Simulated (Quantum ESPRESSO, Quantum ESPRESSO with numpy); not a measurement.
# Band extrema and thermoelectric coefficients of ZnH2 (invented, CdI2 type), part 6 of 6

How do electrons and holes move in ZnH2 (invented, CdI2 type)? Find the band edges, their curvature and the transport coefficients against doping.

Quantum ESPRESSO 7.5; DFT PBEsol, scalar-relativistic, plane waves, GBRV ultrasoft pseudopotentials.

So far. Step 6 (Bands along a path): On this path the gap is indirect, 1.74 eV, with the valence top between K and Γ and the conduction bottom at K. The least direct gap is 2.92 eV. Step 9 (Effective masses): The refined gap is 1.686 eV, 39 meV under the value on the ground-state mesh, which misses an extremum.

## (10) Boltzmann transport at constant relaxation time

Boltzmann transport with one relaxation time: doping only moves the chemical potential, and τ drops out of the Seebeck and Hall coefficients.

This step: DFT PBEsol, scalar-relativistic, plane waves, GBRV ultrasoft pseudopotentials (Quantum ESPRESSO with numpy post-processing).

Numbers from this step:

| Item | Value |
| --- | --- |
| hole density-of-states mass at 300 K | 2.05 m_e, all valleys |
| electron density-of-states mass at 300 K | 0.677 m_e, all valleys; rough where light |
| gap used | 1.686 eV |

Rigid bands, constant relaxation time; rows that the mesh does not resolve are left out; y agrees with x. Transport, by row, the first 40 of 45 rows:

| T (K) | doping (cm^-3, + holes) | mu - E_VBM (eV) | S x (uV/K) | S z (uV/K) | sigma/tau x (1/(Ω m s)) | sigma/tau z (1/(Ω m s)) | kappa_e/tau x (W/(m K s)) | kappa_e/tau z (W/(m K s)) | S² sigma/tau x (W/(m K² s)) | S² sigma/tau z (W/(m K² s)) | R_H, B along z (cm³/C) | Lorenz number (1e-8 V²/K²) | conductivity mass (m_e) | minority/majority carriers | mean S with tau ~ 1/DOS (uV/K) |
| --- | --- | --- | --- | --- | --- | --- | --- | --- | --- | --- | --- | --- | --- | --- | --- |
| 300 | -1.00e21 | 2.182 | -27.8 | -22 | 1.08e20 | 1.38e19 | 8.03e14 | 1.06e14 | 8.29e10 | 6.69e9 | -0.00607 | 2.49 | 0.369 | 1.60e-38 | -3.4 |
| 300 | -1.00e19 | 1.684 | -247.1 | -246.1 | 1.28e18 | 1.80e17 | 7.33e12 | 1.02e12 | 7.83e10 | 1.09e10 | -0.622 | 1.91 | 0.308 | 3.80e-28 | -207.3 |
| 300 | -3.00e18 | 1.648 | -347 | -346.4 | 3.85e17 | 5.40e16 | 2.16e12 | 2.99e11 | 4.63e10 | 6.48e9 | -2.08 | 1.87 | 0.308 | 5.10e-27 | -307 |
| 300 | -1.00e18 | 1.618 | -440.6 | -440.1 | 1.28e17 | 1.80e16 | 7.14e11 | 9.88e10 | 2.49e10 | 3.48e9 | -6.23 | 1.85 | 0.308 | 4.80e-26 | -400.6 |
| 300 | -1.00e17 | 1.558 | -638.5 | -638 | 1.28e16 | 1.80e15 | 7.12e10 | 9.85e9 | 5.23e9 | 7.32e8 | -62.3 | 1.85 | 0.308 | 4.90e-24 | -598.6 |
| 300 | 1.00e17 | 0.1706 | 787.4 | 785.7 | 6.54e15 | 2.80e15 | 3.69e10 | 1.58e10 | 4.06e9 | 1.73e9 | 50.4 | 1.88 | 0.532 | 4.90e-24 | 738.1 |
| 300 | 1.00e18 | 0.111 | 589.1 | 587.4 | 6.54e16 | 2.80e16 | 3.69e11 | 1.58e11 | 2.27e10 | 9.66e9 | 5.04 | 1.88 | 0.532 | 4.90e-26 | 539.8 |
| 300 | 3.00e18 | 0.0823 | 494.6 | 493 | 1.96e17 | 8.40e16 | 1.11e12 | 4.73e11 | 4.80e10 | 2.04e10 | 1.68 | 1.88 | 0.532 | 5.40e-27 | 445.5 |
| 300 | 1.00e19 | 0.0504 | 391.6 | 390 | 6.54e17 | 2.80e17 | 3.71e12 | 1.58e12 | 1.00e11 | 4.25e10 | 0.504 | 1.89 | 0.532 | 4.70e-28 | 342.9 |
| 300 | 3.00e19 | 0.0195 | 299 | 297.4 | 1.96e18 | 8.38e17 | 1.13e13 | 4.80e12 | 1.76e11 | 7.42e10 | 0.168 | 1.91 | 0.532 | 4.80e-29 | 251.6 |
| 300 | 1.00e20 | -0.0198 | 202.1 | 200.9 | 6.54e18 | 2.78e18 | 3.88e13 | 1.65e13 | 2.67e11 | 1.12e11 | 0.0499 | 1.97 | 0.533 | 3.10e-30 | 158.5 |
| 300 | 3.00e20 | -0.0701 | 125 | 124.4 | 1.95e19 | 8.25e18 | 1.24e14 | 5.24e13 | 3.05e11 | 1.28e11 | 0.0163 | 2.11 | 0.537 | 1.50e-31 | 87.7 |
| 300 | 1.00e21 | -0.165 | 66.4 | 66.3 | 6.30e19 | 2.65e19 | 4.38e14 | 1.85e14 | 2.77e11 | 1.16e11 | 0.00445 | 2.32 | 0.554 | 1.10e-33 | 35.7 |
| 600 | -1.00e21 | 2.169 | -53.2 | -58.2 | 1.07e20 | 1.42e19 | 1.69e15 | 2.45e14 | 3.04e11 | 4.80e10 | -0.00599 | 2.64 | 0.369 | 1.30e-19 | -3.3 |
| 600 | -3.00e20 | 1.911 | -87.4 | -85.2 | 3.56e19 | 4.85e18 | 4.74e14 | 6.42e13 | 2.72e11 | 3.52e10 | -0.0205 | 2.22 | 0.334 | 6.50e-17 | -53.2 |
| 600 | -1.00e20 | 1.777 | -152.5 | -150.9 | 1.23e19 | 1.70e18 | 1.49e14 | 2.04e13 | 2.87e11 | 3.87e10 | -0.0617 | 2.02 | 0.321 | 2.60e-15 | -113 |
| 600 | -3.00e19 | 1.685 | -243.5 | -241.9 | 3.75e18 | 5.20e17 | 4.29e13 | 5.87e12 | 2.22e11 | 3.04e10 | -0.206 | 1.9 | 0.316 | 5.10e-14 | -199.2 |
| 600 | -1.00e19 | 1.619 | -334.2 | -332.6 | 1.26e18 | 1.74e17 | 1.41e13 | 1.93e12 | 1.40e11 | 1.93e10 | -0.619 | 1.87 | 0.315 | 5.50e-13 | -288.4 |
| 600 | -3.00e18 | 1.554 | -436.5 | -434.9 | 3.77e17 | 5.24e16 | 4.19e12 | 5.74e11 | 7.18e10 | 9.91e9 | -2.06 | 1.85 | 0.315 | 6.50e-12 | -390.2 |
| 600 | -1.00e18 | 1.496 | -530.8 | -529.2 | 1.26e17 | 1.75e16 | 1.39e12 | 1.91e11 | 3.54e10 | 4.89e9 | -6.19 | 1.85 | 0.315 | 5.90e-11 | -484.3 |
| 600 | -1.00e17 | 1.377 | -729 | -727.4 | 1.26e16 | 1.75e15 | 1.39e11 | 1.91e10 | 6.68e9 | 9.25e8 | -61.9 | 1.84 | 0.314 | 6.00e-9 | -682.5 |
| 600 | 1.00e17 | 0.3976 | 883.2 | 882.3 | 6.41e15 | 2.72e15 | 7.57e10 | 3.20e10 | 5.00e9 | 2.11e9 | 47.2 | 1.97 | 0.544 | 6.00e-9 | 826.5 |
| 600 | 1.00e18 | 0.2785 | 684.8 | 683.9 | 6.41e16 | 2.72e16 | 7.57e11 | 3.20e11 | 3.01e10 | 1.27e10 | 4.72 | 1.97 | 0.544 | 6.00e-11 | 628.1 |
| 600 | 3.00e18 | 0.2215 | 590.2 | 589.3 | 1.92e17 | 8.14e16 | 2.27e12 | 9.59e11 | 6.70e10 | 2.83e10 | 1.57 | 1.97 | 0.544 | 6.60e-12 | 533.5 |
| 600 | 1.00e19 | 0.1587 | 486.8 | 485.9 | 6.41e17 | 2.71e17 | 7.58e12 | 3.20e12 | 1.52e11 | 6.41e10 | 0.472 | 1.97 | 0.544 | 5.90e-13 | 430.2 |
| 600 | 3.00e19 | 0.1003 | 393 | 392.1 | 1.92e18 | 8.13e17 | 2.28e13 | 9.64e12 | 2.97e11 | 1.25e11 | 0.157 | 1.98 | 0.545 | 6.40e-14 | 336.6 |
| 600 | 1.00e20 | 0.0326 | 292.1 | 291.3 | 6.39e18 | 2.70e18 | 7.69e13 | 3.24e13 | 5.45e11 | 2.29e11 | 0.0467 | 2.01 | 0.546 | 5.20e-15 | 236.6 |
| 600 | 3.00e20 | -0.0392 | 205.4 | 204.8 | 1.90e19 | 8.03e18 | 2.37e14 | 9.97e13 | 8.03e11 | 3.37e11 | 0.0152 | 2.07 | 0.55 | 4.30e-16 | 151.5 |
| 600 | 1.00e21 | -0.1481 | 126 | 125.6 | 6.17e19 | 2.60e19 | 8.28e14 | 3.46e14 | 9.81e11 | 4.10e11 | 0.00419 | 2.23 | 0.566 | 1.60e-17 | 74.4 |
| 900 | -1.00e21 | 2.147 | -84.2 | -97.1 | 1.06e20 | 1.46e19 | 2.55e15 | 4.02e14 | 7.55e11 | 1.38e11 | -0.00586 | 2.69 | 0.371 | 4.10e-13 | -12.9 |
| 900 | -3.00e20 | 1.892 | -126.9 | -126.8 | 3.49e19 | 4.74e18 | 7.11e14 | 1.02e14 | 5.62e11 | 7.62e10 | -0.0204 | 2.27 | 0.34 | 3.60e-11 | -78 |
| 900 | -1.00e20 | 1.744 | -200.7 | -199.4 | 1.20e19 | 1.65e18 | 2.22e14 | 3.12e13 | 4.85e11 | 6.56e10 | -0.0616 | 2.05 | 0.329 | 7.40e-10 | -151.3 |
| 900 | -3.00e19 | 1.626 | -296.3 | -294.9 | 3.66e18 | 5.03e17 | 6.46e13 | 9.03e12 | 3.21e11 | 4.38e10 | -0.206 | 1.97 | 0.325 | 1.10e-8 | -245.4 |
| 900 | -1.00e19 | 1.534 | -388.6 | -387.1 | 1.22e18 | 1.69e17 | 2.13e13 | 2.98e12 | 1.85e11 | 2.53e10 | -0.618 | 1.94 | 0.323 | 1.10e-7 | -337.1 |
| 900 | -3.00e18 | 1.438 | -491.5 | -490 | 3.67e17 | 5.06e16 | 6.37e12 | 8.89e11 | 8.87e10 | 1.22e10 | -2.06 | 1.93 | 0.323 | 1.30e-6 | -439.8 |
| 900 | -1.00e18 | 1.352 | -586 | -584.4 | 1.22e17 | 1.69e16 | 2.12e12 | 2.97e11 | 4.21e10 | 5.77e9 | -6.18 | 1.93 | 0.323 | 1.10e-5 | -534.2 |
| 900 | -1.00e17 | 1.173 | -782.8 | -778.5 | 1.23e16 | 1.69e15 | 2.47e11 | 4.41e10 | 7.52e9 | 1.03e9 | -61.6 | 2.28 | 0.323 | 0.0012 | -732.1 |
| 900 | 1.00e17 | 0.6485 | 940.4 | 942.1 | 6.24e15 | 2.62e15 | 1.83e11 | 5.63e10 | 5.51e9 | 2.33e9 | 42.7 | 3.11 | 0.561 | 0.0012 | 852.1 |
| 900 | 1.00e18 | 0.47 | 747.3 | 745.5 | 6.21e16 | 2.62e16 | 1.15e12 | 4.69e11 | 3.47e10 | 1.45e10 | 4.33 | 2.05 | 0.562 | 1.20e-5 | 680.2 |
| 900 | 3.00e18 | 0.3846 | 652.7 | 650.9 | 1.86e17 | 7.85e16 | 3.45e12 | 1.41e12 | 7.94e10 | 3.33e10 | 1.44 | 2.04 | 0.562 | 1.30e-6 | 585.9 |

Mean of the diagonal. The Seebeck coefficient by p-type doping:

| p-type doping (cm^-3) | 300 K (μV/K) | 600 K (μV/K) | 900 K (μV/K) |
| --- | --- | --- | --- |
| 1.0e17 | 787 | 883 | 941 |
| 1.0e18 | 588 | 684 | 747 |
| 3.0e18 | 494 | 590 | 652 |
| 1.0e19 | 391 | 486 | 549 |
| 3.0e19 | 298 | 393 | 454 |
| 1.0e20 | 202 | 292 | 352 |
| 3.0e20 | 125 | 205 | 263 |
| 1.0e21 | 66.3 | 126 | 175 |

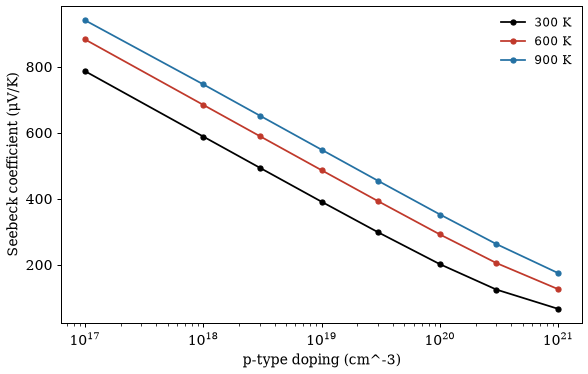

Seebeck coefficient against p-type doping.

The density of states has structure finer than the step of the table below, so its rows give means over 0.25 eV, whole bins alone (the curve runs from -1.5 to 3.18 eV). Peaks (eV: height): -0.920: 1.60, 2.840: 0.93.

Density of states against energy, zero at the valence-band maximum; means over each step:

| energy (eV) | density of states (states/eV/cell) |
| --- | --- |
| -1.25 | 0.855 |
| -1.00 | 1.49 |
| -0.75 | 1.26 |
| -0.50 | 0.879 |
| -0.25 | 0.385 |
| 0.00 | 0.0677 |
| 0.25 | 0 |
| 0.50 | 0 |
| 0.75 | 0 |
| 1.00 | 0 |
| 1.25 | 0 |
| 1.50 | 0 |
| 1.75 | 0.0238 |
| 2.00 | 0.0656 |
| 2.25 | 0.150 |
| 2.50 | 0.386 |
| 2.75 | 0.712 |
| 3.00 | 0.711 |

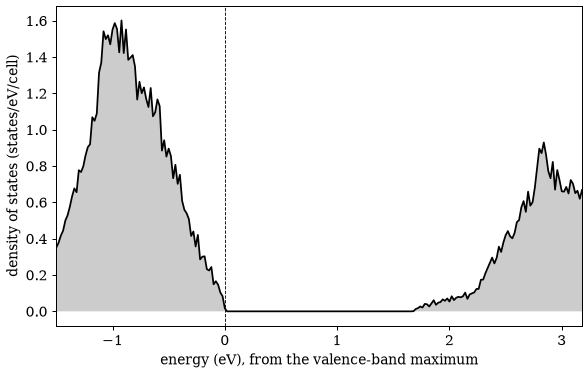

Density of states, plotted against energy.

Settings: bands on 18×18×10 points, 1863 star functions (5 a point), sums on 96×96×55; no shift of the gap.

The thermal density-of-states mass of electrons, 0.68 mₑ, agrees with 0.66 mₑ from the curvature and the valley count.

## (11) What came out

```json
{"gap": "1.686 eV, indirect", "valence-band maximum": "Γ–K at 0.70", "conduction-band minimum": "K", "electron masses (mₑ)": "0.214, 0.214, 1.54", "electron valleys": "2", "hole masses (mₑ)": "0.32, 0.569, 1.14", "hole valleys": "6", "Seebeck coefficient at 300 K, n-type 1e19 cm⁻³ (x, y, z)": "-247, -247, -246 µV/K", "Seebeck coefficient at 300 K, p-type 1e19 cm⁻³ (x, y, z)": "392, 392, 390 µV/K"}
```

ZnH2 (invented, CdI2 type) has an indirect gap of 1.69 eV at this level, from Γ–K at 0.70 to K, with conductivity masses of 0.30 mₑ (from the curvature) for electrons and 0.52 mₑ for holes. The conduction valley is strongly anisotropic: its heaviest mass is 7.2 times its lightest. Between 1e17 and 1e18 cm⁻³ the Seebeck coefficient of holes falls by 198 µV/K, the (k/e) ln 10 = 198 µV/K a decade of a non-degenerate gas. Semilocal functionals usually give gaps that are too small, and light masses that are too light along with them. The structure was built on a prototype and is not known to exist; its stability against other structures was not tested.

Wall times in the study that this comes from, which may hold more runs than are used here (Quantum ESPRESSO's pw.x, PBEsol, ZnH2, 3 atoms, cutoff 45 Ry), all on 4 MPI ranks of Intel Xeon Platinum 8375C at 2.90GHz (Ice Lake), shared host:

| run | k-mesh | dense mesh | runs | wall time |
| --- | --- | --- | --- | --- |
| SCF | 6×6×4 | – | 1 | 3.2 s |
| cell relaxation | 9×9×6 | – | 1 | 89 s |
| SCF | 9×9×6 | – | 1 | 5.7 s |
| states at fixed density | 18×18×10 | 18×18×10 | 1 | 11 s |
| bands at fixed density | – | – | 4 | 2.5 to 5.5 s each |

Each time is that of one step. Some steps read the files of earlier runs, which need not all be listed here.

[Launcher and loader lines and one remark on files are left out of these logs.]

[Logs are printed without paths, hosts, clocks, repeated set-up lines and the standing remarks that a program may print on its own settings, such as how far it seeks lower states.]

[Hosts, paths, dates, database ids (printed as entryN), source tags and the programs' standing remarks are cut or masked in the printed files.]
